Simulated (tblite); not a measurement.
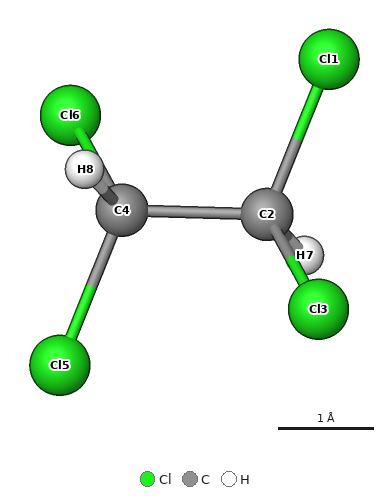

Fig. 1: The structure as given in the input (ball-and-stick view, seen at a tilt; atoms are numbered from 1 in the order of the input). Bond lengths as drawn: C–C 1.53 Å, C–Cl 1.77 Å and C–H 1.09 Å.

# Energy and gradient calculation, with input and output: C2H2Cl4

System: C2H2Cl4 (1,1,2,2-tetrachloroethane).
Method: GFN2-xTB, U-SCC (tblite 0.8.0).

The geometry comes from this level: PBE0-D4/def2-TZVP.

### The input (job.py)
```python
import json
import numpy as np
from tblite.interface import Calculator

symbols = ["Cl", "C", "Cl", "C", "Cl", "Cl", "H", "H"]
numbers = np.array([17, 6, 17, 6, 17, 17, 1, 1])
positions = np.array([  # bohr
    [-0.320970, -3.927097, 1.009416],
    [1.033699, -0.969297, 0.267736],
    [3.042459, -1.276000, -2.378882],
    [-1.033699, 0.969297, -0.267718],
    [0.321008, 3.927078, -1.009435],
    [-3.042440, 1.276038, 2.378901],
    [2.177683, -0.374279, 1.868864],
    [-2.177701, 0.374298, -1.868845],
])

xtb = Calculator("GFN2-xTB", numbers, positions, charge=0, uhf=0)
xtb.set("verbosity", 0)
xtb.set("accuracy", 0.1)
xtb.add("spin-polarization", 1.0)
result = xtb.singlepoint()

print(f"total energy: {result.get('energy') * 2625.4996:.8f} kJ/mol")
eps = np.atleast_2d(result.get("orbital-energies")) * 27.211386
occ = np.atleast_2d(result.get("orbital-occupations"))
filled = occ.sum(axis=0) if eps.shape[0] == 1 else occ[0]
homo = np.nonzero(filled > 0.5)[0].max()
print("  MO   occupation   energy/eV")
for i in range(max(0, homo - 4), min(eps.shape[1], homo + 5)):
    print(f"{i + 1:4d} {filled[i]:10.4f} {eps[0, i]:12.4f}")
mu = result.get("dipole") * 2.541746
print(f"Dipole moment: {np.linalg.norm(mu):.4f} D, components " + " ".join(f"{c:.4f}" for c in mu))
q = result.get("charges")
g = result.get("gradient")
print("atom     charge      dE/dx        dE/dy        dE/dz   (Eh/bohr)")
for i, s in enumerate(symbols):
    print(f"{s:<2}{i + 1:<3} {q[i]:9.4f} {g[i, 0]:12.7f} {g[i, 1]:12.7f} {g[i, 2]:12.7f}")
print(f"gradient norm {np.linalg.norm(g):.6f} Eh/bohr")
out = {k: np.asarray(result.get(k)).tolist() for k in ("energy", "gradient", "charges", "dipole", "orbital-energies", "orbital-occupations")}
out.update(symbols=symbols, positions=(positions * 0.529177210903).tolist())
json.dump(out, open("results.json", "w"))
```

Run on 1 thread of Arm Neoverse V1, 24 GiB of memory available, shared host.

Launch command:
```bash
python job.py
```

### What the program printed
```
total energy: -61672.72462710 kJ/mol
  MO   occupation   energy/eV
  15     1.0000     -12.5900
  16     1.0000     -12.3962
  17     1.0000     -12.3780
  18     1.0000     -12.1824
  19     1.0000     -12.1111
  20     0.0000      -6.4011
  21     0.0000      -5.7289
  22     0.0000      -5.6495
  23     0.0000      -4.1428
Dipole moment: 0.0000 D, components -0.0000 -0.0000 0.0000
atom     charge      dE/dx        dE/dy        dE/dz   (Eh/bohr)
Cl1     -0.1171    0.0022283    0.0021088   -0.0000233
C 2      0.1293    0.0014383   -0.0056711   -0.0030081
Cl3     -0.1171   -0.0007423   -0.0002307    0.0029693
C 4      0.1293   -0.0014380    0.0056703    0.0030103
Cl5     -0.1171   -0.0022277   -0.0021087    0.0000227
Cl6     -0.1171    0.0007424    0.0002308   -0.0029698
H 7      0.1048   -0.0026142   -0.0004485   -0.0029469
H 8      0.1048    0.0026132    0.0004491    0.0029458
gradient norm 0.012476 Eh/bohr
```

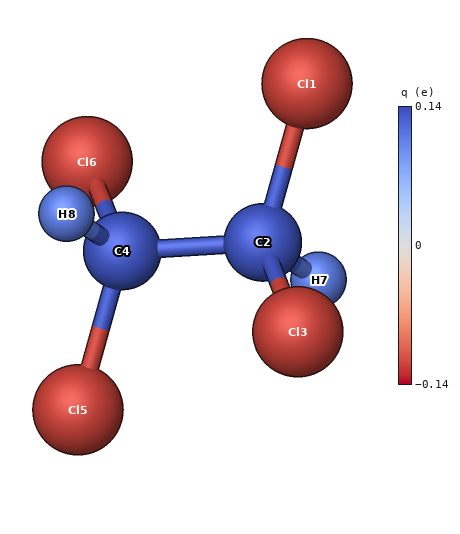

Fig. 2: Mulliken charges, as the colour of each atom (ball-and-stick view, seen at a tilt; atoms are numbered from 1 in the order of the input). By element: Cl −0.12, C +0.13 and H +0.10 e.

### Results in brief

| quantity | value |
| --- | --- |
| outcome | converged |
| total energy | −23.489901 hartree |
| basis functions | 46 |
| largest force | 0.338 eV/Å |
| HOMO | −12.11 eV |
| LUMO | −6.40 eV |
| dipole moment | 0.00 D |
| peak memory | 0.072 GiB |

The tblite run behind this (8 atoms in its input) took 0.18 s of wall time on one thread of Arm Neoverse V1. The machine was shared with other jobs, which can slow a run.
